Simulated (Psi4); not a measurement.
**ROSCS-OMP2/def2-SVP (sfX2C, Cholesky decomposition) run of [NH3]+ (SMILES [NH3+])**

Aim: the energy difference between two shapes of [NH3]+ at ROSCS-OMP2/def2-SVP (sfX2C, Cholesky decomposition), from 2 runs. 

The calculation is run with Psi4 1.11.

9 further runs of the same task are left out: 3 that didn't finish, 6 set aside as unsound or not needed.

## 1. The structure to begin with

[NH3]+: 4 atoms, total charge +1, spin state doublet. As SMILES, `[NH3+]`. Geometry: relaxed at GFN2-xTB.

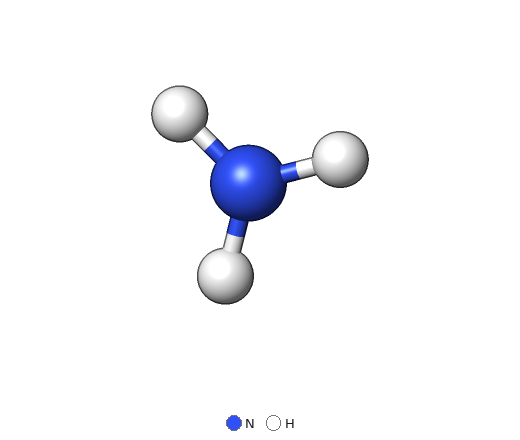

The structure, seen from a chosen angle (nitrogen blue, hydrogen white).

## 2. A single-point energy at ROSCS-OMP2/def2-SVP (sfX2C, Cholesky decomposition)

Input file input.json:

```json
{
 "schema_name": "qcschema_input",
 "schema_version": 1,
 "molecule": {
  "schema_name": "qcschema_molecule",
  "schema_version": 2,
  "symbols": ["N", "H", "H", "H"],
  "geometry": [0.00026456, -0.00154958, -0.00062361, 0.96508313, -0.45117211, 1.62384166, -1.88114677, -0.4526272, -0.1697163, 0.91579907, 0.90532999, -1.45350175],
  "molecular_charge": 1,
  "molecular_multiplicity": 2,
  "fix_com": true,
  "fix_orientation": true
 },
 "driver": "energy",
 "model": {
  "method": "scs-omp2",
  "basis": "def2-SVP"
 },
 "keywords": {
  "reference": "rohf",
  "scf_type": "cd",
  "mp2_type": "conv",
  "relativistic": "x2c"
 }
}
```

The run is started by

```
$ psi4 --qcschema input.json -n 1 --memory 1600MB
```

stdout:

```text
[...]
  Running in c1 symmetry.
[...]
  Nuclear repulsion =   11.704920463920402
[...]
  Multiplicity = 2
[...]
  Nalpha       = 5
  Nbeta        = 4
[...]
    Number of basis functions: 29
[...]
    WARNING: The X2C and Dirac Hamiltonians have substatially different eigenvalues!
             This is probably caused by the recontraction of the basis set.
[...]
   @ROHF iter   1:   -55.83100371019451   -2.01453e-01   4.90631e-03 DIIS
[...]
   @ROHF iter   8:   -55.85963805804319   -3.78009e-12   5.26986e-09 DIIS
[...]
    Orbital Energies [Eh]
    ---------------------
    Doubly Occupied:
       1A    -16.006891     2A     -1.503371     3A     -1.045392
       4A     -1.045319
    Singly Occupied:
       5A     -0.556978
[...]
  @ROHF Final Energy:   -55.85963805804319
   => Energetics <=
    Nuclear Repulsion Energy =             11.7049204639204021
    One-Electron Energy =                 -95.0161360398154642
    Two-Electron Energy =                  27.4515775178518737
    Total Energy =                        -55.8596380580431884
[...]
 Multipole Moments:
 ------------------------------------------------------------------------------------
     Multipole            Electronic (a.u.)      Nuclear  (a.u.)        Total (a.u.)
 ------------------------------------------------------------------------------------
 L = 1.  Multiply by 2.5417464519 to convert [e a0] to [Debye]
 Dipole X            :         -0.0016831            0.0015874           -0.0000957
 Dipole Y            :          0.0097195           -0.0093164            0.0004031
 Dipole Z            :          0.0039424           -0.0037417            0.0002007
 Magnitude           :                                                    0.0004604
[...]
	MP2 Total Energy (a.u.)            : singles and total energies not available
[...]
	SCS-MP2 Total Energy (a.u.)        :   -56.01359455511402
[...]
	MP2 Total Energy (a.u.)            :   -56.01110377105317
[...]
	SCS-OMP2 Total Energy (a.u.)       :   -56.01359455511402
	SOS-OMP2 Total Energy (a.u.)       :   -56.00323221268731
[...]
	OMP2 Total Energy (a.u.)           :   -56.01110377102636
[...]
```

The result, in JSON:

```text
{
 "driver": "energy",
 "model": {
  "method": "scs-omp2",
  "basis": "def2-SVP"
 },
 "success": true,
 "return_result": -56.01359455511402,
 "properties": {
  "calcinfo_nbasis": 29,
  "calcinfo_nmo": 29,
  "calcinfo_nalpha": 5,
  "calcinfo_nbeta": 4,
  "calcinfo_natom": 4,
  "nuclear_repulsion_energy": 11.704920463920402,
  "return_energy": -56.01359455511402,
  "scf_one_electron_energy": -95.01613603981546,
  "scf_two_electron_energy": 27.451577517851874,
  "scf_dipole_moment": [-9.571192599647227e-05, 0.00040311540487255465, 0.00020069628317723187],
  "scf_total_energy": -55.85963805804319,
  "scf_iterations": 8
 }
}
```

Run time: 2.8 s. Hardware: 1 thread of Intel Xeon Platinum 8375C at 2.90GHz (Ice Lake), shared host; peak memory 0.17 GiB.

## 3. The distorted shape

input.json, as its differences from that of step 2:

```diff
@@ -7,3 +7,3 @@
   "symbols": ["N", "H", "H", "H"],
-  "geometry": [0.00026456, -0.00154958, -0.00062361, 0.96508313, -0.45117211, 1.62384166, -1.88114677, -0.4526272, -0.1697163, 0.91579907, 0.90532999, -1.45350175],
+  "geometry": [-0.19377819, 0.03126174, 0.02629365, 0.77195312, -0.47194776, 1.57188742, -1.92998485, -0.44766478, -0.09633824, 0.87267552, 1.04821407, -1.36828077],
   "molecular_charge": 1,
```

The run is started by

```
$ psi4 --qcschema input.json -n 1 --memory 1600MB
```

stdout:

```text
[...]
  Running in c1 symmetry.
[...]
  Nuclear repulsion =   11.939282926352814
[...]
  Multiplicity = 2
[...]
  Nalpha       = 5
  Nbeta        = 4
[...]
    Number of basis functions: 29
[...]
    WARNING: The X2C and Dirac Hamiltonians have substatially different eigenvalues!
             This is probably caused by the recontraction of the basis set.
[...]
   @ROHF iter   1:   -55.82364745669911   -1.64993e-01   4.90630e-03 DIIS
[...]
   @ROHF iter   9:   -55.85231128839827   -1.46372e-12   7.79336e-09 DIIS
[...]
    Orbital Energies [Eh]
    ---------------------
    Doubly Occupied:
       1A    -16.005987     2A     -1.517522     3A     -1.077696
       4A     -1.035966
    Singly Occupied:
       5A     -0.560771
[...]
  @ROHF Final Energy:   -55.85231128839827
   => Energetics <=
    Nuclear Repulsion Energy =             11.9392829263528135
    One-Electron Energy =                 -95.3936145298834930
    Two-Electron Energy =                  27.6020203151324139
    Total Energy =                        -55.8523112883982620
[...]
 Multipole Moments:
 ------------------------------------------------------------------------------------
     Multipole            Electronic (a.u.)      Nuclear  (a.u.)        Total (a.u.)
 ------------------------------------------------------------------------------------
 L = 1.  Multiply by 2.5417464519 to convert [e a0] to [Debye]
 Dipole X            :          1.5710664           -1.6418035           -0.0707371
 Dipole Y            :         -0.2844912            0.3474337            0.0629425
 Dipole Z            :         -0.2792026            0.2913240            0.0121213
 Magnitude           :                                                    0.0954591
[...]
	MP2 Total Energy (a.u.)            : singles and total energies not available
[...]
	SCS-MP2 Total Energy (a.u.)        :   -56.00530559547774
[...]
	MP2 Total Energy (a.u.)            :   -56.00289500765389
[...]
	SCS-OMP2 Total Energy (a.u.)       :   -56.00530559547774
	SOS-OMP2 Total Energy (a.u.)       :   -55.99497562320970
[...]
	OMP2 Total Energy (a.u.)           :   -56.00289500766809
[...]
```

The result, in JSON:

```text
{
 "driver": "energy",
 "model": {
  "method": "scs-omp2",
  "basis": "def2-SVP"
 },
 "success": true,
 "return_result": -56.005305595477736,
 "properties": {
  "calcinfo_nbasis": 29,
  "calcinfo_nmo": 29,
  "calcinfo_nalpha": 5,
  "calcinfo_nbeta": 4,
  "calcinfo_natom": 4,
  "nuclear_repulsion_energy": 11.939282926352814,
  "return_energy": -56.005305595477736,
  "scf_one_electron_energy": -95.3936145298835,
  "scf_two_electron_energy": 27.602020315132414,
  "scf_dipole_moment": [-0.07073711976762032, 0.0629425447461967, 0.01212134432166101],
  "scf_total_energy": -55.85231128839827,
  "scf_iterations": 9
 }
}
```

Wall time 2.9 s (1 thread of Intel Xeon Platinum 8375C at 2.90GHz (Ice Lake), shared host); peak memory 0.17 GiB.

## 4. Summary of results

At ROSCS-OMP2/def2-SVP (sfX2C, Cholesky decomposition):

| quantity | value |
| --- | --- |
| first shape: total energy | -56.01359 Eh |
| first shape: correlation energy | -154.0 mEh |
| distorted shape: total energy | -56.00531 Eh |
| distorted shape: correlation energy | -153.0 mEh |
| energy change with the atoms displaced | 0.226 eV |

What this shows: With the atoms displaced the energy rises by 0.23 eV (5.2 kcal/mol). The first shape isn't relaxed at this level, so the change isn't measured from a minimum.
